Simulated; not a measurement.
# Changing one interface of Cd/AlN/Cd, part 3 of 6

What does a monolayer at the interface do to tunnelling in Cd/AlN/Cd? Both electrodes are Cd hcp(0001); the barrier is AlN zinc blende(111) (whole bilayers). In the first transport cell, after relaxation, the nearest pair of electrode and barrier is Cd–N at 2.76 Å, at a slant, at the lower face and Cd–Al at 3.12 Å, at a slant, at the upper one. Added layers are forced onto the same net, whatever their own spacing. All share a net of side 3.071 Å, which strains the lower electrode by +1.4 % and the barrier by -1.3 %, against typed lattice constants near PBE's. The first steps treat the bulk electrodes alone.

PBE DFT, plane waves, PAW files (the session's first sound run).

So far. Step 3 (Relaxation, 14 atoms, spin none, start network): The largest force component on a free atom ends at 0.013 eV/Å. At one or more of this run's solves the program warned of density in the dipole ramp over its bound, where dipole, forces and levels can be off.

## 4. Transmission over a wide range of energy, inserted clean, atomic planes in the barrier 6

This step: PBE DFT, plane waves, PAW files; ballistic transmission by layer matching between semi-infinite leads.

System of this step: Cd/AlN/Cd. The cell holds 28 atoms: 22 Cd, 3 N and 3 Al. Cell: a = 3.071 Å, b = 3.071 Å, c = 82.122 Å, α = 90.0°, β = 90.0°, γ = 120.0°. Regions: left electrode, 11 atoms (11 Cd); barrier, 6 atoms (3 N and 3 Al); right electrode, 11 atoms (11 Cd). Vacuum lies along c.

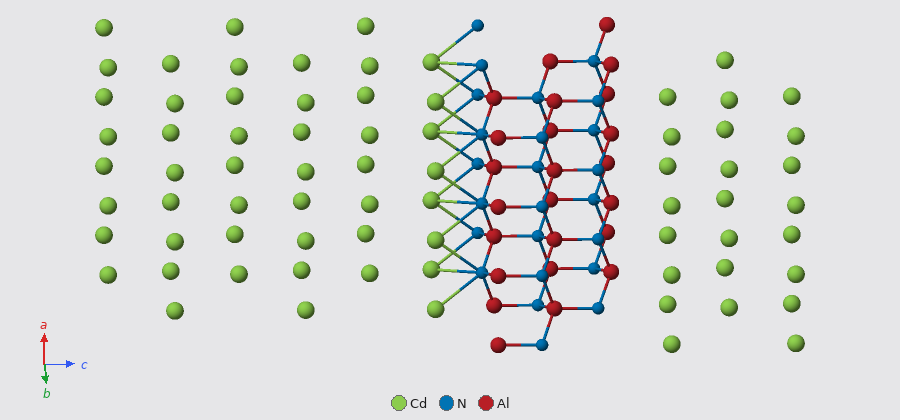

The cell of this step (cadmium green, nitrogen blue, aluminium red). Drawn is a stretch of 30 Å of the 68 Å that the atoms span along c, seen along the normal of the ac plane, with neighbouring cells across it.

The relaxed core is set between ideal electrode layers (this cell holds 6 atomic planes between the electrodes; where that differs from the relaxed slab, whole periods were copied in or cut out without a new relaxation), which the solver continues as semi-infinite leads. A wide energy window on a coarse mesh (12×12) shows where the Fermi level lies against the barrier's bands; the projected density of states shows how far the metals' states reach in.

input.yaml

```yaml
crystal:
  lattice:
    - [3.071, 0.0, 0.0]
    - [-1.5355, 2.659564015, 0.0]
    - [0.0, 0.0, 82.1220891909]
  atoms:
    - { symbol: Cd, position: [0.0, 0.0, 0.085238942] }
    - { symbol: Cd, position: [0.33333333, 0.66666667, 0.120576967] }
    - { symbol: Cd, position: [0.0, 0.0, 0.1559149919] }
    - { symbol: Cd, position: [0.33333333, 0.66666667, 0.1912530169] }
    - { symbol: Cd, position: [0.0, 0.0, 0.2265910419] }
    - { symbol: Cd, position: [0.33333333, 0.66666667, 0.2619290668] }
    - { symbol: Cd, position: [0.0, 0.0, 0.2972670918] }
    - { symbol: Cd, position: [0.33333333, 0.66666667, 0.3326051167] }
    - { symbol: Cd, position: [0.0, 0.0, 0.3679431417] }
    - { symbol: Cd, position: [0.33333333, 0.66666667, 0.4032811666] }
    - { symbol: Cd, position: [0.0, 0.0, 0.4380902723] }
    - { symbol: "N", position: [0.33333333, 0.66666667, 0.4638568436] }
    - { symbol: Al, position: [0.66666667, 0.33333333, 0.4712172544] }
    - { symbol: "N", position: [0.66666667, 0.33333333, 0.4948842731] }
    - { symbol: Al, position: [0.0, 0.0, 0.5022948852] }
    - { symbol: "N", position: [0.0, 0.0, 0.5259421085] }
    - { symbol: Al, position: [0.33333333, 0.66666667, 0.5337181547] }
    - { symbol: Cd, position: [0.66666667, 0.33333333, 0.5649396569] }
    - { symbol: Cd, position: [0.0, 0.0, 0.5967188334] }
    - { symbol: Cd, position: [0.66666667, 0.33333333, 0.6320568583] }
    - { symbol: Cd, position: [0.0, 0.0, 0.6673948833] }
    - { symbol: Cd, position: [0.66666667, 0.33333333, 0.7027329082] }
    - { symbol: Cd, position: [0.0, 0.0, 0.7380709332] }
    - { symbol: Cd, position: [0.66666667, 0.33333333, 0.7734089581] }
    - { symbol: Cd, position: [0.0, 0.0, 0.8087469831] }
    - { symbol: Cd, position: [0.66666667, 0.33333333, 0.8440850081] }
    - { symbol: Cd, position: [0.0, 0.0, 0.879423033] }
    - { symbol: Cd, position: [0.66666667, 0.33333333, 0.914761058] }
kpoints:
  mp_grid: { grid: [12, 12, 1] }
scf:
  occupations: { method: fermi_dirac, width: 0.1 }
  max_iter: 150
hamiltonian:
  xc: pbe
output:
  transmission:
    kmesh: [12, 12]
    e_range: [-2.5, 2.5]
    de: 0.1
    leads: [[4, 6], [22, 24]]
  dos: { projected: true, e_range: [-6, 5], de: 0.05 }
  write_potential: true
  write_density: true
  volumetric_format: npy
```

Started as:

```console
$ dft run input.yaml --threads 4 --pin off --max-ram 10240MiB --backend cpu --events-out ev --progress --plain --runs-dir out
```

Numbers of over 12 decimals in the logs are rounded to 6 here.

Log:

```text
[...]
Crystal: 28 atoms, lattice volume = 670.734 Å³
Basis set: ecut = 420 eV, 13043 PW (Γ)
Bands: 279, of which v1, the nominal top of the filled ones, is band 232 counted from 1 (231 counted from 0)
Symmetry: 6 space group operations
[...]
k-points: 19 of 144 (time reversal used)
[...]
SCF iter   1: F=—  HF=-184368.614250 eV  |F-HF|=—  |Δ(HF+E_count)|=         —  Δρ=4.25e-3  dr2=8.55e1  ethr=1.77e-3  ⟨swp⟩=5.6  Hψ=19278  notcnv=0  defer=257
[...]
SCF iter   8: F=-184368.342868 eV  HF=-184368.342868 eV  |F-HF|=6.24e-8  |Δ(HF+E_count)|=   4.69e-8  Δρ=1.49e-6  dr2=8.25e-8  ethr=2.16e-11  ⟨swp⟩=14.2  Hψ=23411  notcnv=0
SCF 1 converged in 8 iterations: F = -184368.342868 eV  dr2 = 8.25e-8
[...]
transmission: 125 of 1235 steps passed
transmission: 247 of 1235 steps passed
[...]
transmission: 1235 of 1235 steps passed
WARN: The output density's exchange-correlation potential varies sharply where the density is thin. Do not read a vacuum level from v_tot or v_xc, or from such a field of the output density. On a cell that repeats whose density bears no net charge and no dipole along the vacuum's axis use v_es (v_loc + v_h of the components); under efield.dipole_correction with no amplitude use v_es + v_field, which holds any externa [...]
SCF converged after 8 iterations
Free energy (F): -184368.342868 eV
[...]
Internal energy: -184368.094281 eV  (E = F + TS)
E sigma→0 (E₀):  -184368.218575 eV
Entropy (-TS):   -0.248587 eV (-8.878 meV/atom)
Fermi energy:    10.499484 eV
[...]
--- Band table (eV; the first three rows and the last of 19) ---
  k-point 0: bands = [... 228 lower, 8.1580, 8.4566, 8.4566, 8.6024, 8.8966, 9.0441, 9.0441, 9.5042, ... 43 higher]
  k-point 1: bands = [... 228 lower, 8.1768, 8.3456, 8.3871, 8.6978, 8.7953, 8.9878, 9.0942, 9.6692, ... 43 higher]
  k-point 2: bands = [... 228 lower, 8.0194, 8.2040, 8.6493, 8.8369, 8.9505, 9.2773, 9.5945, 10.1452, ... 43 higher]
  k-point 18: bands = [... 228 lower, 11.0175, 11.0862, 11.1295, 11.1403, 11.2376, 11.2531, 11.2974, 11.3839, ... 43 higher]
--- Transmission ---
  basis      : 73 plane waves across, 65 finite elements along
  points     : 19, standing for a mesh of 12 x 12
  energies   : 51 from -2.500000 to 2.500000 eV about the Fermi level, 0.100000 eV apart; the leads are filled to 0.000000 eV, and channels, transmission and decay are at 0.000000 eV
  crystal 0  : Cd2, at the sites [4, 6], period 5.8041 Å, over 29.02 Å; its Hamiltonian steps by up to 32.3 meV: too much for a lead, lay more layers or, if its atoms are ordered, name the step of that order
    offset         : up to 0.0000 Å between an atom of the period and one for which it stands
    channels       : 6.597222e-1 a spin
    conductance    : none, the energies end too early or step too widely for 300 K: set another output.transmission.e_range or a lower de, or, where they end at an eighth of basis.ecutwfc, a higher one
    slowest decay  : 0.0312 /Å at (0.4167, 0.0833)
[...]
channels       : 6.597222e-1 a spin
[...]
slowest decay  : 0.0375 /Å at (0.4167, 0.0000)
  junction   : crystal 0 to crystal 1, 20.06 to 59.16 Å
    transmission   : 7.200078e-3 a spin
[...]
```

It took 5.1 min on 4 threads of Intel Xeon at 2.50GHz (Skylake/Cascade Lake), shared host; peak memory 5.8 GiB.

The column dr2 measures how far the density is from self-consistency, as an energy; F and HF (Harris–Foulkes) agree once it is small.

This step gave:

```
free energy                                         : -184368.3429 eV
Fermi energy                                        : 10.50 eV
level to which the leads are filled                 : 0 eV from the Fermi level
transmission at the Fermi level (a spin, zone mean) : 0.007200
channels of the lower lead                          : 0.6597
channels of the upper lead                          : 0.6597
potential step in the lower lead                    : 32.3 meV
potential step in the upper lead                    : 22.1 meV
```

One spin. Table of transmission, zone mean by energy, zero at the Fermi level:

```
energy (eV)  transmission, zone mean
     -2.500                    0.160
     -2.400                    0.260
     -2.000                   0.0726
     -1.500                   0.0429
     -1.000                   0.0198
     -0.500                  0.00936
      0.000                  0.00720
      0.500                   0.0101
      1.000                   0.0143
      1.500                   0.0177
      2.000                   0.0306
      2.500                   0.0856
```

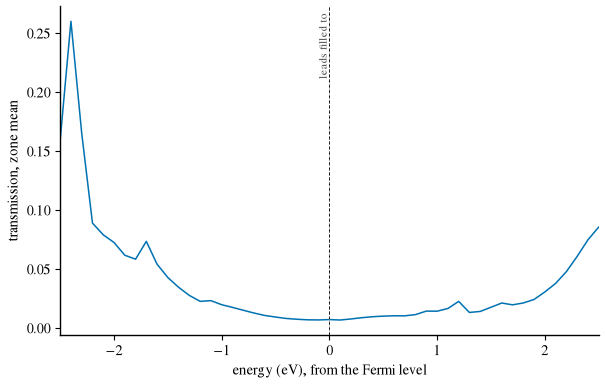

Transmission, zone mean against energy.

One spin. Table of open channels, zone mean by energy, zero at the Fermi level:

```
energy (eV)  lower lead  upper lead
    -2.5000       0.715       0.715
    -2.3000       0.674       0.674
    -2.0000       0.694       0.694
    -1.8000       0.840       0.715
    -1.5000       0.757       0.715
    -1.3000       0.757       0.757
    -1.0000       0.799       0.799
    -0.8000       0.924       0.882
    -0.5000       0.590       0.590
    -0.3000       0.507       0.507
     0.0000       0.660       0.660
     0.2000       0.993       0.993
     0.5000       0.965       0.965
     0.7000       0.799       0.799
     1.0000        1.10        1.02
     1.2000        1.13        1.13
     1.5000        1.13        1.13
     1.7000        1.19        1.22
     2.0000        1.24        1.24
     2.2000        1.19        1.15
     2.5000        1.19        1.19
```

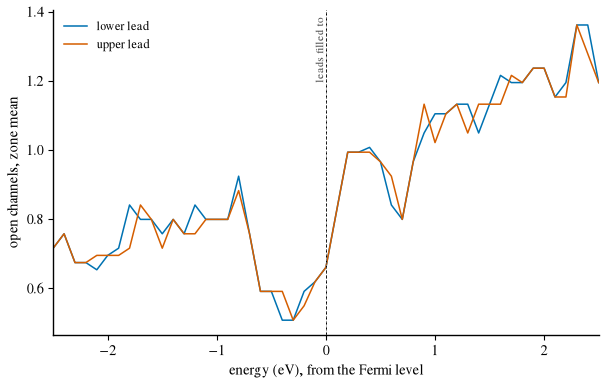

Open channels, zone mean against energy.

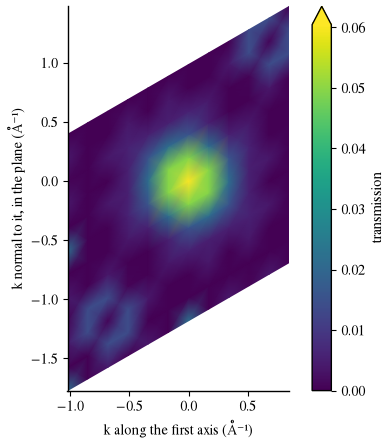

Transmission over k1 and k2. At 0.0000 eV from the Fermi level.

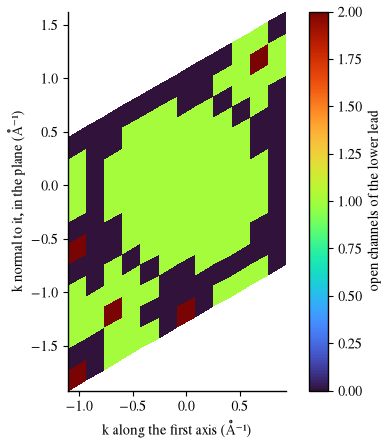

Open channels of the lower lead over k1 and k2. At 0.0000 eV from the Fermi level.

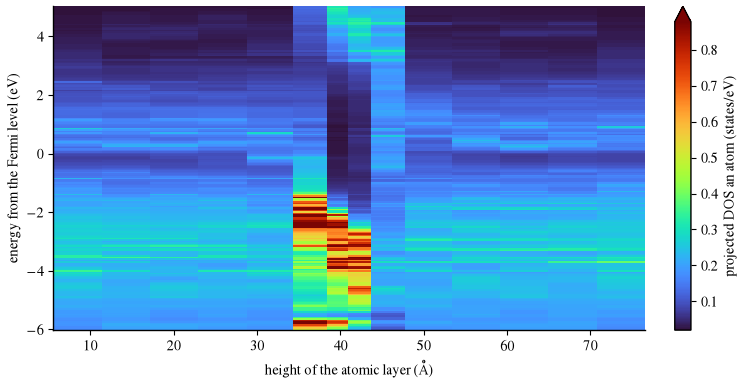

Projected DOS an atom over height of the atomic layer and energy from the Fermi level. Layers: Cd Cd Cd Cd Cd Cd Cd Cd Cd Cd Cd N Al N Al N Al Cd Cd Cd Cd Cd Cd Cd Cd Cd Cd Cd; projections on atoms miss part of the total, and the computed bands can run out at the top of the range; a column is the mean of 2 neighbouring layers, the last of those left over.

At the Fermi level the transmission is 0.0072, as a zone mean for one spin on this coarse mesh. At the Fermi level the layers of this cell's barrier hold from 0.016 to 0.22 states an eV and atom. In the worse lead the potential repeats within 32 meV, which the program flags as too much for a lead, so G carries that doubt.

## 5. Conductance on a fine mesh, inserted clean, atomic planes in the barrier 6

The conductance needs T(E) within ten thermal energies of the Fermi level, on steps under 1.5 kT, and a finer mesh (30×30), since the current can rest on few wavevectors.

input.yaml, as its differences from that of step 4:

```diff
@@ -43,9 +43,5 @@
   transmission:
-    kmesh: [12, 12]
-    e_range: [-2.5, 2.5]
-    de: 0.1
+    kmesh: [30, 30]
+    e_range: [-0.26, 0.27]
+    de: 0.0375
     leads: [[4, 6], [22, 24]]
-  dos: { projected: true, e_range: [-6, 5], de: 0.05 }
-  write_potential: true
-  write_density: true
-  volumetric_format: npy
```

Log:

```text
[...]
Crystal: 28 atoms, lattice volume = 670.734 Å³
Basis set: ecut = 420 eV, 13043 PW (Γ)
Bands: 279, of which v1, the nominal top of the filled ones, is band 232 counted from 1 (231 counted from 0)
Symmetry: 6 space group operations
[...]
k-points: 19 of 144 (time reversal used)
[...]
SCF iter   1: F=—  HF=-184368.614250 eV  |F-HF|=—  |Δ(HF+E_count)|=         —  Δρ=4.25e-3  dr2=8.55e1  ethr=1.77e-3  ⟨swp⟩=5.6  Hψ=19278  notcnv=0  defer=257
[...]
SCF iter   8: F=-184368.342868 eV  HF=-184368.342868 eV  |F-HF|=6.24e-8  |Δ(HF+E_count)|=   4.69e-8  Δρ=1.49e-6  dr2=8.25e-8  ethr=2.16e-11  ⟨swp⟩=14.2  Hψ=23411  notcnv=0
SCF 1 converged in 8 iterations: F = -184368.342868 eV  dr2 = 8.25e-8
[...]
transmission: 601 of 5915 steps passed
transmission: 1186 of 5915 steps passed
[...]
transmission: 5915 of 5915 steps passed
SCF converged after 8 iterations
Free energy (F): -184368.342868 eV
[...]
Internal energy: -184368.094281 eV  (E = F + TS)
E sigma→0 (E₀):  -184368.218575 eV
Entropy (-TS):   -0.248587 eV (-8.878 meV/atom)
Fermi energy:    10.499484 eV
[...]
--- Band table (eV; the first three rows and the last of 19) ---
  k-point 0: bands = [... 228 lower, 8.1580, 8.4566, 8.4566, 8.6024, 8.8966, 9.0441, 9.0441, 9.5042, ... 43 higher]
  k-point 1: bands = [... 228 lower, 8.1768, 8.3456, 8.3871, 8.6978, 8.7953, 8.9878, 9.0942, 9.6692, ... 43 higher]
  k-point 2: bands = [... 228 lower, 8.0194, 8.2040, 8.6493, 8.8369, 8.9505, 9.2773, 9.5945, 10.1452, ... 43 higher]
  k-point 18: bands = [... 228 lower, 11.0175, 11.0862, 11.1295, 11.1403, 11.2376, 11.2531, 11.2974, 11.3839, ... 43 higher]
--- Transmission ---
  basis      : 73 plane waves across, 65 finite elements along
  points     : 91, standing for a mesh of 30 x 30
  filling    : by the input's occupations and mesh, since the crystals that have channels conduct as metals do. If one of these is a semiconductor, that mesh has misplaced its level
[...]
filled         : 87.4 meV over the level at which it is neutral
    channels       : 7.055556e-1 a spin
    conductance    : 6.7267e14 S/m² at 300 K; may be off by some 0.0 % by where its bands' edges are placed, 6.6 % from the k-mesh, 4.1 % from the distance to neutral
    slowest decay  : 0.0043 /Å at (0.2667, 0.0667)
[...]
filled         : 55.2 meV over the level at which it is neutral
    channels       : 6.988889e-1 a spin
[...]
slowest decay  : 0.0168 /Å at (0.4000, 0.0333)
  junction   : crystal 0 to crystal 1, 20.06 to 59.16 Å
    transmission   : 7.528566e-3 a spin
    conductance    : 6.6748e12 S/m² at 300 K (6.5092e12 on every other point, 6.6598e12 on every other energy)
    error estimate : 0.2 % from the energy spacing and 1.1 % from band edges of the leads and from resonances (wavevectors taken as independent; lower de), 8.0 % from the k-mesh, 21.5 % from the steps of its leads' Hamiltonians or their offsets (lay more layers), 2.1 % from the distance to neutral
    resistance     : 1.4832e-1 Ω µm² beyond half of each lead's own
```

Elapsed: 6.1 min, on 4 threads; peak memory 4.9 GiB.

This step gave:

```
transmission at the Fermi level (a spin, zone mean) : 0.007529
channels of the lower lead                          : 0.7056
channels of the upper lead                          : 0.6989
ballistic conductance of the lower lead             : 6.73e14 S/m²
ballistic conductance of the upper lead             : 6.67e14 S/m²
junction conductance                                : 6.67e12 S/m²
error estimates by source, in the log's order       : 0.2, 1.1, 8, 21.5, 2.1 %
resistance-area product beyond the leads            : 0.1483 Ω um²
```

One spin. Table of transmission, zone mean by energy, zero at the Fermi level:

```
energy (eV)  transmission, zone mean
     -0.260                  0.00784
     -0.223                  0.00744
     -0.185                  0.00718
     -0.147                  0.00683
     -0.110                  0.00689
     -0.072                  0.00674
     -0.035                  0.00694
      0.003                  0.00753
      0.040                  0.00663
      0.077                  0.00683
      0.115                  0.00702
      0.152                  0.00723
      0.190                  0.00743
      0.228                  0.00757
      0.265                  0.00802
```

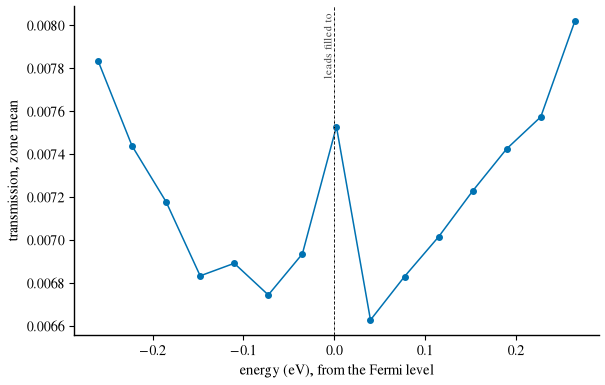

Transmission, zone mean, plotted against energy.

One spin. Table of open channels, zone mean by energy, zero at the Fermi level:

```
energy (eV)  lower lead  upper lead
     -0.260       0.641       0.641
     -0.223       0.651       0.641
     -0.185       0.654       0.668
     -0.147       0.639       0.681
     -0.110       0.666       0.639
     -0.072       0.686       0.666
     -0.035       0.699       0.726
      0.003       0.706       0.699
      0.040       0.726       0.726
      0.077       0.719       0.726
      0.115       0.746       0.706
      0.152       0.786       0.746
      0.190       0.772       0.786
      0.228       0.792       0.799
      0.265       0.839       0.799
```

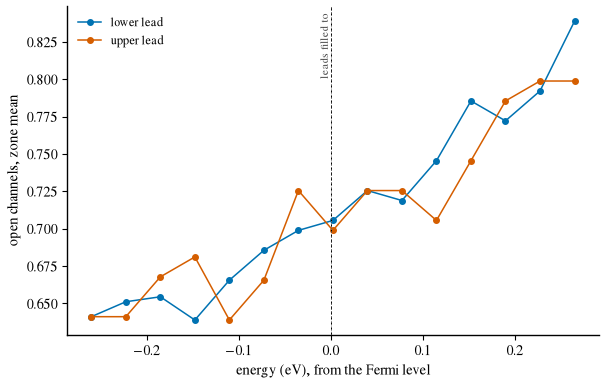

Open channels, zone mean, plotted against energy.

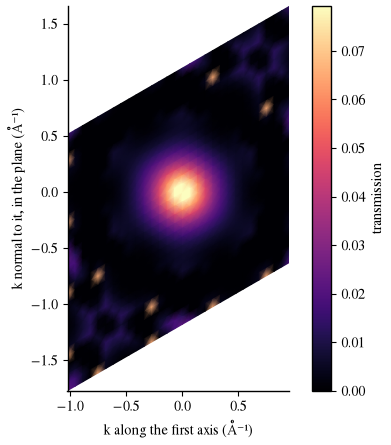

Transmission over k1 and k2. At 0.0025 eV from the Fermi level.

G = 6.7e12 S/m² (1/G = 0.150 Ω µm²). The largest error estimate is 22 %, from the leads' potential steps. In the worse lead the potential repeats within 32 meV, which the program flags as too much for a lead, so G carries that doubt. By hand, Landauer's formula with T at one energy: G = (e²/h) ΣT / A = 3.874e-5 S × 0.0151 / 8.168 Å² = 7.1e12 S/m², with T summed over both spins. The printed value averages T over the Fermi window and is 0.93 times this.

(Continued in part 4 of 6.)

[Logs are printed without paths, hosts, clocks, repeated set-up lines and the standing remarks that a program may print on its own settings, such as how far it seeks lower states.]

[Hosts, paths, dates, database ids (printed as entryN), source tags and the programs' standing remarks are cut or masked in the printed files.]
